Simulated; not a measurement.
# GaNH₇OF: molecular dynamics (part 1 of 4)

- system: GaNH₇OF
- method: RKS PBE/def2-SVP

It belongs to a series of runs on one base structure; here: dynamics from the highest image of the converged band. Figures and captions count atoms from 1; the log counts them from 0 in places.

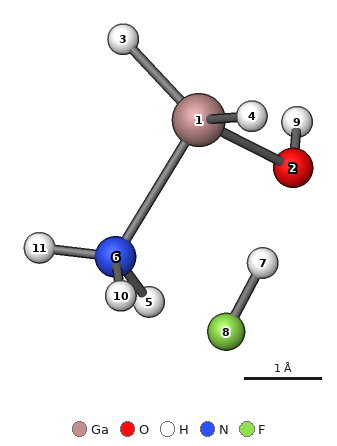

The structure as given in the input (ball-and-stick view, seen at a tilt; atoms are numbered from 1 in the order of the input). Sticks mark near contacts. Bond lengths as drawn: F–H 1.04 Å, Ga–H 1.58 Å, Ga–N 2.10 Å, Ga–O 1.92 Å, H–N 1.03 to 1.06 Å and H–O 0.97 Å.

The input
```yaml
crystal:
  periodic: [false, false, false]
  atoms:
    - { symbol: Ga, position_ang: [-0.571451, 0.639395, -0.933519] }
    - { symbol: O, position_ang: [1.2961, 0.845319, -0.539524] }
    - { symbol: H, position_ang: [-0.768362, -0.288649, -2.200514] }
    - { symbol: H, position_ang: [-1.351023, 1.96187, -0.575068] }
    - { symbol: H, position_ang: [0.032339, -0.776609, 1.135102] }
    - { symbol: "N", position_ang: [-0.928856, -0.619901, 0.711024] }
    - { symbol: H, position_ang: [1.633558, 0.021779, 0.520887] }
    - { symbol: F, position_ang: [1.658899, -0.658192, 1.305019] }
    - { symbol: H, position_ang: [1.855732, 0.616643, -1.303855] }
    - { symbol: H, position_ang: [-1.538828, -0.20609, 1.427315] }
    - { symbol: H, position_ang: [-1.318107, -1.535568, 0.453034] }
basis:
  gaussian: { orbitals: def2-SVP }
hamiltonian:
  xc: pbe
md:
  timestep: 0.5
  n_steps: 200
  ensemble: nve
  temperature: 100.0
  initial_velocities: maxwell_boltzmann
  seed: 4038
```

Launched with:
```bash
dft run input.yaml --threads 2 --pin off --max-ram 3072MiB --backend cpu --events-out ev --progress --plain --runs-dir out
```

Output
```
Engine: dft, x86_64-unknown-linux-gnu
Functional definition: PBE
  parameter kappa = 0.804
  parameter beta = 0.06672455060314922
  exchange = pbe_x(kappa = kappa, mu = beta*pi^2/3)
  correlation = pbe_c(beta = beta)
1224 factors; their error is unknown
mean field evaluation 1: about -58710.1594 eV, gradient 8.2e1 eV
mean field evaluation 2: about -58671.6416 eV, gradient 1.6e2 eV
mean field evaluation 4: about -58721.3485 eV, gradient 1.2e1 eV
mean field evaluation 8: about -58721.5912 eV, gradient 2.2e-1 eV
mean field evaluation 16: about -58721.5378 eV, gradient 1.2e-4 eV
mean field -58721.53780807 eV, -2157.9767115586 hartree, gradient 4.3e-5 eV, S^2 0.000000; 0 other end points of the search recorded, 0 dependent functions left out
the calculation of the forces begins
reference -58721.53784783 eV, -2157.9767130196 hartree; 31, 31 occupied and 78, 78 virtual orbitals, 1224 factors
md step     0: t =     0.00 fs  T =   100.0 K  F+E_penalty+E_count = -58721.53780807 eV  E_kin = 0.116334 eV  conserved = -58721.42147407 eV  (28 SCF iters)
these checks for a lower state are left out or cut short: starts, cluster_reference, orbital_swaps, neighbouring_geometries, increment
1224 factors; their error is unknown
mean field -58721.53468376 eV, -2157.9765967422 hartree, gradient 2.6e-5 eV, S^2 0.000000; 0 other end points of the search recorded, 0 dependent functions left out
the calculation of the forces begins
reference -58721.53472351 eV, -2157.9765982033 hartree; 31, 31 occupied and 78, 78 virtual orbitals, 1224 factors
md step     1: t =     0.50 fs  T =    97.4 K  F+E_penalty+E_count = -58721.53468376 eV  E_kin = 0.113262 eV  conserved = -58721.42142138 eV  (30 SCF iters)
[... from here on the SCF iterations and repeated set-up lines of each step are left out, up to the last step ...]
md step     2: t =     1.00 fs  T =    91.1 K  F+E_penalty+E_count = -58721.52728283 eV  E_kin = 0.105987 eV  conserved = -58721.42129584 eV  (30 SCF iters)
md step     3: t =     1.50 fs  T =    82.9 K  F+E_penalty+E_count = -58721.51757073 eV  E_kin = 0.096427 eV  conserved = -58721.42114376 eV  (30 SCF iters)
md step     4: t =     2.00 fs  T =    74.7 K  F+E_penalty+E_count = -58721.50792225 eV  E_kin = 0.086900 eV  conserved = -58721.42102216 eV  (30 SCF iters)
md step     5: t =     2.50 fs  T =    68.1 K  F+E_penalty+E_count = -58721.50024002 eV  E_kin = 0.079267 eV  conserved = -58721.42097272 eV  (30 SCF iters)
md step     6: t =     3.00 fs  T =    63.9 K  F+E_penalty+E_count = -58721.49531209 eV  E_kin = 0.074310 eV  conserved = -58721.42100217 eV  (30 SCF iters)
md step     7: t =     3.50 fs  T =    61.6 K  F+E_penalty+E_count = -58721.49270385 eV  E_kin = 0.071622 eV  conserved = -58721.42108148 eV  (30 SCF iters)
md step     8: t =     4.00 fs  T =    60.2 K  F+E_penalty+E_count = -58721.49119825 eV  E_kin = 0.070034 eV  conserved = -58721.42116378 eV  (31 SCF iters)
md step     9: t =     4.50 fs  T =    58.7 K  F+E_penalty+E_count = -58721.48951627 eV  E_kin = 0.068307 eV  conserved = -58721.42120896 eV  (30 SCF iters)
md step    10: t =     5.00 fs  T =    56.5 K  F+E_penalty+E_count = -58721.48694298 eV  E_kin = 0.065742 eV  conserved = -58721.42120086 eV  (30 SCF iters)
md step    11: t =     5.50 fs  T =    53.7 K  F+E_penalty+E_count = -58721.48358853 eV  E_kin = 0.062437 eV  conserved = -58721.42115108 eV  (30 SCF iters)
md step    12: t =     6.00 fs  T =    50.8 K  F+E_penalty+E_count = -58721.48022102 eV  E_kin = 0.059131 eV  conserved = -58721.42108954 eV  (30 SCF iters)
md step    13: t =     6.50 fs  T =    48.8 K  F+E_penalty+E_count = -58721.47780459 eV  E_kin = 0.056755 eV  conserved = -58721.42104957 eV  (30 SCF iters)
md step    14: t =     7.00 fs  T =    48.1 K  F+E_penalty+E_count = -58721.47697979 eV  E_kin = 0.055927 eV  conserved = -58721.42105285 eV  (31 SCF iters)
md step    15: t =     7.50 fs  T =    48.7 K  F+E_penalty+E_count = -58721.47772113 eV  E_kin = 0.056620 eV  conserved = -58721.42110091 eV  (30 SCF iters)
md step    16: t =     8.00 fs  T =    50.0 K  F+E_penalty+E_count = -58721.47930526 eV  E_kin = 0.058129 eV  conserved = -58721.42117653 eV  (31 SCF iters)
md step    17: t =     8.50 fs  T =    51.0 K  F+E_penalty+E_count = -58721.48057591 eV  E_kin = 0.059324 eV  conserved = -58721.42125154 eV  (31 SCF iters)
md step    18: t =     9.00 fs  T =    50.8 K  F+E_penalty+E_count = -58721.48038438 eV  E_kin = 0.059087 eV  conserved = -58721.42129716 eV  (28 SCF iters)
md step    19: t =     9.50 fs  T =    48.8 K  F+E_penalty+E_count = -58721.47804601 eV  E_kin = 0.056754 eV  conserved = -58721.42129232 eV  (31 SCF iters)
md step    20: t =    10.00 fs  T =    45.1 K  F+E_penalty+E_count = -58721.47367030 eV  E_kin = 0.052439 eV  conserved = -58721.42123154 eV  (30 SCF iters)
md step    21: t =    10.50 fs  T =    40.5 K  F+E_penalty+E_count = -58721.46824103 eV  E_kin = 0.047111 eV  conserved = -58721.42112974 eV  (30 SCF iters)
md step    22: t =    11.00 fs  T =    36.4 K  F+E_penalty+E_count = -58721.46336444 eV  E_kin = 0.042341 eV  conserved = -58721.42102352 eV  (30 SCF iters)
md step    23: t =    11.50 fs  T =    34.2 K  F+E_penalty+E_count = -58721.46069354 eV  E_kin = 0.039734 eV  conserved = -58721.42095944 eV  (30 SCF iters)
md step    24: t =    12.00 fs  T =    34.6 K  F+E_penalty+E_count = -58721.46121542 eV  E_kin = 0.040245 eV  conserved = -58721.42097091 eV  (30 SCF iters)
md step    25: t =    12.50 fs  T =    37.6 K  F+E_penalty+E_count = -58721.46474276 eV  E_kin = 0.043685 eV  conserved = -58721.42105788 eV  (30 SCF iters)
md step    26: t =    13.00 fs  T =    41.9 K  F+E_penalty+E_count = -58721.46991959 eV  E_kin = 0.048737 eV  conserved = -58721.42118282 eV  (29 SCF iters)
md step    27: t =    13.50 fs  T =    46.0 K  F+E_penalty+E_count = -58721.47479393 eV  E_kin = 0.053504 eV  conserved = -58721.42128994 eV  (29 SCF iters)
md step    28: t =    14.00 fs  T =    48.4 K  F+E_penalty+E_count = -58721.47766956 eV  E_kin = 0.056334 eV  conserved = -58721.42133514 eV  (30 SCF iters)
md step    29: t =    14.50 fs  T =    48.6 K  F+E_penalty+E_count = -58721.47778752 eV  E_kin = 0.056480 eV  conserved = -58721.42130710 eV  (30 SCF iters)
md step    30: t =    15.00 fs  T =    46.7 K  F+E_penalty+E_count = -58721.47551587 eV  E_kin = 0.054288 eV  conserved = -58721.42122771 eV  (30 SCF iters)
md step    31: t =    15.50 fs  T =    43.7 K  F+E_penalty+E_count = -58721.47203018 eV  E_kin = 0.050895 eV  conserved = -58721.42113551 eV  (31 SCF iters)
md step    32: t =    16.00 fs  T =    41.0 K  F+E_penalty+E_count = -58721.46872797 eV  E_kin = 0.047663 eV  conserved = -58721.42106532 eV  (30 SCF iters)
md step    33: t =    16.50 fs  T =    39.2 K  F+E_penalty+E_count = -58721.46668986 eV  E_kin = 0.045655 eV  conserved = -58721.42103457 eV  (30 SCF iters)
md step    34: t =    17.00 fs  T =    39.0 K  F+E_penalty+E_count = -58721.46639409 eV  E_kin = 0.045351 eV  conserved = -58721.42104283 eV  (30 SCF iters)
md step    35: t =    17.50 fs  T =    40.1 K  F+E_penalty+E_count = -58721.46770965 eV  E_kin = 0.046632 eV  conserved = -58721.42107810 eV  (30 SCF iters)
md step    36: t =    18.00 fs  T =    42.1 K  F+E_penalty+E_count = -58721.47007818 eV  E_kin = 0.048954 eV  conserved = -58721.42112387 eV  (30 SCF iters)
md step    37: t =    18.50 fs  T =    44.4 K  F+E_penalty+E_count = -58721.47277702 eV  E_kin = 0.051614 eV  conserved = -58721.42116296 eV  (28 SCF iters)
md step    38: t =    19.00 fs  T =    46.4 K  F+E_penalty+E_count = -58721.47519634 eV  E_kin = 0.054017 eV  conserved = -58721.42117972 eV  (30 SCF iters)
md step    39: t =    19.50 fs  T =    48.1 K  F+E_penalty+E_count = -58721.47708412 eV  E_kin = 0.055920 eV  conserved = -58721.42116452 eV  (31 SCF iters)
md step    40: t =    20.00 fs  T =    49.5 K  F+E_penalty+E_count = -58721.47868644 eV  E_kin = 0.057566 eV  conserved = -58721.42112077 eV  (30 SCF iters)
md step    41: t =    20.50 fs  T =    51.2 K  F+E_penalty+E_count = -58721.48068113 eV  E_kin = 0.059612 eV  conserved = -58721.42106941 eV  (30 SCF iters)
md step    42: t =    21.00 fs  T =    54.0 K  F+E_penalty+E_count = -58721.48384736 eV  E_kin = 0.062804 eV  conserved = -58721.42104350 eV  (30 SCF iters)
md step    43: t =    21.50 fs  T =    58.0 K  F+E_penalty+E_count = -58721.48856488 eV  E_kin = 0.067494 eV  conserved = -58721.42107080 eV  (31 SCF iters)
md step    44: t =    22.00 fs  T =    63.0 K  F+E_penalty+E_count = -58721.49440860 eV  E_kin = 0.073255 eV  conserved = -58721.42115323 eV  (30 SCF iters)
md step    45: t =    22.50 fs  T =    67.8 K  F+E_penalty+E_count = -58721.50013149 eV  E_kin = 0.078870 eV  conserved = -58721.42126128 eV  (29 SCF iters)
md step    46: t =    23.00 fs  T =    71.1 K  F+E_penalty+E_count = -58721.50411733 eV  E_kin = 0.082769 eV  conserved = -58721.42134862 eV  (30 SCF iters)
md step    47: t =    23.50 fs  T =    72.0 K  F+E_penalty+E_count = -58721.50508059 eV  E_kin = 0.083703 eV  conserved = -58721.42137775 eV  (30 SCF iters)
md step    48: t =    24.00 fs  T =    69.9 K  F+E_penalty+E_count = -58721.50263335 eV  E_kin = 0.081295 eV  conserved = -58721.42133808 eV  (30 SCF iters)
md step    49: t =    24.50 fs  T =    65.5 K  F+E_penalty+E_count = -58721.49744788 eV  E_kin = 0.076201 eV  conserved = -58721.42124662 eV  (30 SCF iters)
md step    50: t =    25.00 fs  T =    60.1 K  F+E_penalty+E_count = -58721.49099522 eV  E_kin = 0.069859 eV  conserved = -58721.42113662 eV  (30 SCF iters)
md step    51: t =    25.50 fs  T =    55.0 K  F+E_penalty+E_count = -58721.48502918 eV  E_kin = 0.063986 eV  conserved = -58721.42104345 eV  (30 SCF iters)
md step    52: t =    26.00 fs  T =    51.6 K  F+E_penalty+E_count = -58721.48103172 eV  E_kin = 0.060037 eV  conserved = -58721.42099441 eV  (30 SCF iters)
md step    53: t =    26.50 fs  T =    50.5 K  F+E_penalty+E_count = -58721.47978360 eV  E_kin = 0.058781 eV  conserved = -58721.42100255 eV  (30 SCF iters)
md step    54: t =    27.00 fs  T =    51.7 K  F+E_penalty+E_count = -58721.48115889 eV  E_kin = 0.060095 eV  conserved = -58721.42106420 eV  (30 SCF iters)
md step    55: t =    27.50 fs  T =    54.2 K  F+E_penalty+E_count = -58721.48418231 eV  E_kin = 0.063022 eV  conserved = -58721.42116029 eV  (30 SCF iters)
md step    56: t =    28.00 fs  T =    56.8 K  F+E_penalty+E_count = -58721.48732890 eV  E_kin = 0.066067 eV  conserved = -58721.42126143 eV  (28 SCF iters)
md step    57: t =    28.50 fs  T =    58.2 K  F+E_penalty+E_count = -58721.48898719 eV  E_kin = 0.067652 eV  conserved = -58721.42133538 eV  (30 SCF iters)
md step    58: t =    29.00 fs  T =    57.3 K  F+E_penalty+E_count = -58721.48796648 eV  E_kin = 0.066610 eV  conserved = -58721.42135661 eV  (30 SCF iters)
md step    59: t =    29.50 fs  T =    53.8 K  F+E_penalty+E_count = -58721.48390143 eV  E_kin = 0.062587 eV  conserved = -58721.42131484 eV  (31 SCF iters)
md step    60: t =    30.00 fs  T =    48.3 K  F+E_penalty+E_count = -58721.47740989 eV  E_kin = 0.056188 eV  conserved = -58721.42122221 eV  (31 SCF iters)
md step    61: t =    30.50 fs  T =    41.9 K  F+E_penalty+E_count = -58721.46990261 eV  E_kin = 0.048791 eV  conserved = -58721.42111166 eV  (29 SCF iters)
md step    62: t =    31.00 fs  T =    36.1 K  F+E_penalty+E_count = -58721.46307502 eV  E_kin = 0.042051 eV  conserved = -58721.42102394 eV  (30 SCF iters)
md step    63: t =    31.50 fs  T =    32.1 K  F+E_penalty+E_count = -58721.45828315 eV  E_kin = 0.037296 eV  conserved = -58721.42098762 eV  (30 SCF iters)
md step    64: t =    32.00 fs  T =    30.2 K  F+E_penalty+E_count = -58721.45609899 eV  E_kin = 0.035093 eV  conserved = -58721.42100629 eV  (28 SCF iters)
md step    65: t =    32.50 fs  T =    30.2 K  F+E_penalty+E_count = -58721.45624346 eV  E_kin = 0.035183 eV  conserved = -58721.42106055 eV  (29 SCF iters)
md step    66: t =    33.00 fs  T =    31.6 K  F+E_penalty+E_count = -58721.45787060 eV  E_kin = 0.036748 eV  conserved = -58721.42112254 eV  (32 SCF iters)
md step    67: t =    33.50 fs  T =    33.4 K  F+E_penalty+E_count = -58721.45999619 eV  E_kin = 0.038827 eV  conserved = -58721.42116899 eV  (30 SCF iters)
md step    68: t =    34.00 fs  T =    35.0 K  F+E_penalty+E_count = -58721.46186336 eV  E_kin = 0.040675 eV  conserved = -58721.42118833 eV  (31 SCF iters)
md step    69: t =    34.50 fs  T =    36.1 K  F+E_penalty+E_count = -58721.46313833 eV  E_kin = 0.041958 eV  conserved = -58721.42117986 eV  (31 SCF iters)
md step    70: t =    35.00 fs  T =    36.8 K  F+E_penalty+E_count = -58721.46393158 eV  E_kin = 0.042780 eV  conserved = -58721.42115171 eV  (30 SCF iters)
md step    71: t =    35.50 fs  T =    37.4 K  F+E_penalty+E_count = -58721.46467252 eV  E_kin = 0.043554 eV  conserved = -58721.42111850 eV  (31 SCF iters)
md step    72: t =    36.00 fs  T =    38.5 K  F+E_penalty+E_count = -58721.46587822 eV  E_kin = 0.044781 eV  conserved = -58721.42109749 eV  (30 SCF iters)
md step    73: t =    36.50 fs  T =    40.2 K  F+E_penalty+E_count = -58721.46788235 eV  E_kin = 0.046780 eV  conserved = -58721.42110241 eV  (30 SCF iters)
md step    74: t =    37.00 fs  T =    42.5 K  F+E_penalty+E_count = -58721.47061998 eV  E_kin = 0.049483 eV  conserved = -58721.42113724 eV  (31 SCF iters)
md step    75: t =    37.50 fs  T =    45.0 K  F+E_penalty+E_count = -58721.47356695 eV  E_kin = 0.052375 eV  conserved = -58721.42119229 eV  (28 SCF iters)
md step    76: t =    38.00 fs  T =    47.0 K  F+E_penalty+E_count = -58721.47589307 eV  E_kin = 0.054648 eV  conserved = -58721.42124526 eV  (31 SCF iters)
md step    77: t =    38.50 fs  T =    47.7 K  F+E_penalty+E_count = -58721.47680855 eV  E_kin = 0.055540 eV  conserved = -58721.42126893 eV  (29 SCF iters)
md step    78: t =    39.00 fs  T =    47.1 K  F+E_penalty+E_count = -58721.47598379 eV  E_kin = 0.054740 eV  conserved = -58721.42124338 eV  (30 SCF iters)
md step    79: t =    39.50 fs  T =    45.3 K  F+E_penalty+E_count = -58721.47384821 eV  E_kin = 0.052679 eV  conserved = -58721.42116892 eV  (30 SCF iters)
md step    80: t =    40.00 fs  T =    43.4 K  F+E_penalty+E_count = -58721.47157516 eV  E_kin = 0.050504 eV  conserved = -58721.42107129 eV  (30 SCF iters)
md step    81: t =    40.50 fs  T =    42.7 K  F+E_penalty+E_count = -58721.47068184 eV  E_kin = 0.049689 eV  conserved = -58721.42099252 eV  (30 SCF iters)
md step    82: t =    41.00 fs  T =    44.2 K  F+E_penalty+E_count = -58721.47238418 eV  E_kin = 0.051414 eV  conserved = -58721.42097058 eV  (30 SCF iters)
md step    83: t =    41.50 fs  T =    48.1 K  F+E_penalty+E_count = -58721.47701641 eV  E_kin = 0.055997 eV  conserved = -58721.42101904 eV  (29 SCF iters)
md step    84: t =    42.00 fs  T =    53.9 K  F+E_penalty+E_count = -58721.48381990 eV  E_kin = 0.062699 eV  conserved = -58721.42112041 eV  (28 SCF iters)
md step    85: t =    42.50 fs  T =    60.1 K  F+E_penalty+E_count = -58721.49120660 eV  E_kin = 0.069971 eV  conserved = -58721.42123585 eV  (29 SCF iters)
md step    86: t =    43.00 fs  T =    65.4 K  F+E_penalty+E_count = -58721.49735474 eV  E_kin = 0.076031 eV  conserved = -58721.42132398 eV  (30 SCF iters)
md step    87: t =    43.50 fs  T =    68.3 K  F+E_penalty+E_count = -58721.50085545 eV  E_kin = 0.079498 eV  conserved = -58721.42135700 eV  (31 SCF iters)
md step    88: t =    44.00 fs  T =    68.6 K  F+E_penalty+E_count = -58721.50115525 eV  E_kin = 0.079826 eV  conserved = -58721.42132876 eV  (30 SCF iters)
md step    89: t =    44.50 fs  T =    66.5 K  F+E_penalty+E_count = -58721.49866212 eV  E_kin = 0.077408 eV  conserved = -58721.42125409 eV  (31 SCF iters)
md step    90: t =    45.00 fs  T =    63.1 K  F+E_penalty+E_count = -58721.49452263 eV  E_kin = 0.073362 eV  conserved = -58721.42116098 eV  (30 SCF iters)
md step    91: t =    45.50 fs  T =    59.4 K  F+E_penalty+E_count = -58721.49018314 eV  E_kin = 0.069102 eV  conserved = -58721.42108078 eV  (30 SCF iters)
md step    92: t =    46.00 fs  T =    56.6 K  F+E_penalty+E_count = -58721.48689462 eV  E_kin = 0.065857 eV  conserved = -58721.42103801 eV  (31 SCF iters)
md step    93: t =    46.50 fs  T =    55.3 K  F+E_penalty+E_count = -58721.48532184 eV  E_kin = 0.064278 eV  conserved = -58721.42104368 eV  (30 SCF iters)
md step    94: t =    47.00 fs  T =    55.3 K  F+E_penalty+E_count = -58721.48537546 eV  E_kin = 0.064285 eV  conserved = -58721.42109023 eV  (29 SCF iters)
md step    95: t =    47.50 fs  T =    56.0 K  F+E_penalty+E_count = -58721.48632889 eV  E_kin = 0.065175 eV  conserved = -58721.42115438 eV  (30 SCF iters)
md step    96: t =    48.00 fs  T =    56.7 K  F+E_penalty+E_count = -58721.48718761 eV  E_kin = 0.065983 eV  conserved = -58721.42120421 eV  (31 SCF iters)
md step    97: t =    48.50 fs  T =    56.7 K  F+E_penalty+E_count = -58721.48718602 eV  E_kin = 0.065974 eV  conserved = -58721.42121249 eV  (30 SCF iters)
md step    98: t =    49.00 fs  T =    55.9 K  F+E_penalty+E_count = -58721.48619968 eV  E_kin = 0.065027 eV  conserved = -58721.42117278 eV  (30 SCF iters)
md step    99: t =    49.50 fs  T =    54.8 K  F+E_penalty+E_count = -58721.48484154 eV  E_kin = 0.063736 eV  conserved = -58721.42110577 eV  (31 SCF iters)
md step   100: t =    50.00 fs  T =    54.2 K  F+E_penalty+E_count = -58721.48413416 eV  E_kin = 0.063081 eV  conserved = -58721.42105314 eV  (30 SCF iters)
md step   101: t =    50.50 fs  T =    54.9 K  F+E_penalty+E_count = -58721.48487292 eV  E_kin = 0.063818 eV  conserved = -58721.42105492 eV  (30 SCF iters)
md step   102: t =    51.00 fs  T =    56.6 K  F+E_penalty+E_count = -58721.48702301 eV  E_kin = 0.065899 eV  conserved = -58721.42112378 eV  (30 SCF iters)
md step   103: t =    51.50 fs  T =    58.7 K  F+E_penalty+E_count = -58721.48952879 eV  E_kin = 0.068294 eV  conserved = -58721.42123527 eV  (31 SCF iters)
md step   104: t =    52.00 fs  T =    59.6 K  F+E_penalty+E_count = -58721.49068900 eV  E_kin = 0.069350 eV  conserved = -58721.42133938 eV  (30 SCF iters)
md step   105: t =    52.50 fs  T =    58.1 K  F+E_penalty+E_count = -58721.48892046 eV  E_kin = 0.067534 eV  conserved = -58721.42138674 eV  (30 SCF iters)
md step   106: t =    53.00 fs  T =    53.4 K  F+E_penalty+E_count = -58721.48351584 eV  E_kin = 0.062163 eV  conserved = -58721.42135249 eV  (30 SCF iters)
```

Timing: the PBE/def2-SVP dynamics run behind this (11 atoms in its input) took 5 min (wall time) on 2 threads of AMD EPYC 7B13 (Zen 3), with a peak memory of 0.17 GiB. The host was shared with other jobs. The program was a development build.
